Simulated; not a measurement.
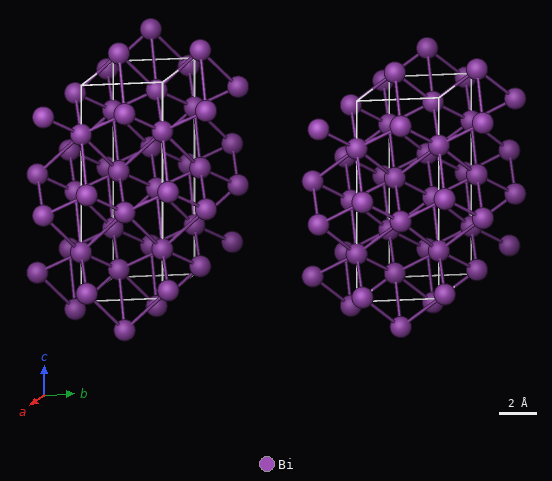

Two geometries of solid Bi (built on the A7 type), drawn at one scale. One is the start of a relaxation, the other its converged end. The picture is a ball-and-stick view of the conventional cell (3 times the calculation's cell), seen from a free direction. Lengths and directions refer to the drawn axes.

Computed with DFT LDA, scalar-relativistic, plane waves, PAW. Settings: plane-wave cutoff 600 eV; k-point mesh 12 × 12 × 12; occupations gaussian; smearing width 0.05 eV; no spin polarisation; cell and atoms relaxed; force threshold 0.01 eV/Å; at most 60 steps.

> Which geometry has the lower energy?

The right one is the relaxed one. Over 5 accepted moves (6 points after the start) the energy falls by 41.5 meV per atom. Largest force component: 0.7 eV/Å at the start, 0.0063 eV/Å at the end. The pressure goes from 0.57 to 0.04 GPa. The SCF was repeated once at an unchanged geometry on a basis and grid sized afresh for the cell, which shifted the energy by less than 0.05 meV per atom at most. The largest moves relative to the cell, 0.11 Å, are those of Bi atoms. Cell: a = b 4.450 → 4.492 Å (+0.9 %), c 12.379 → 11.495 Å (−7.1 %). Volume −5.4 %. Some distances before and after: Bi–Bi 3.669 → 3.406 Å, Bi–Bi 2.979 → 3.060 Å. Among the angles between lasting bonds that change: Bi–Bi–Bi 74.7° → 82.5°, Bi–Bi–Bi 164.8° → 171.6°, Bi–Bi–Bi 96.7° → 94.4°. The space group stays R-3m (No. 166). The run took of the order of 4 core-minutes on a shared host.
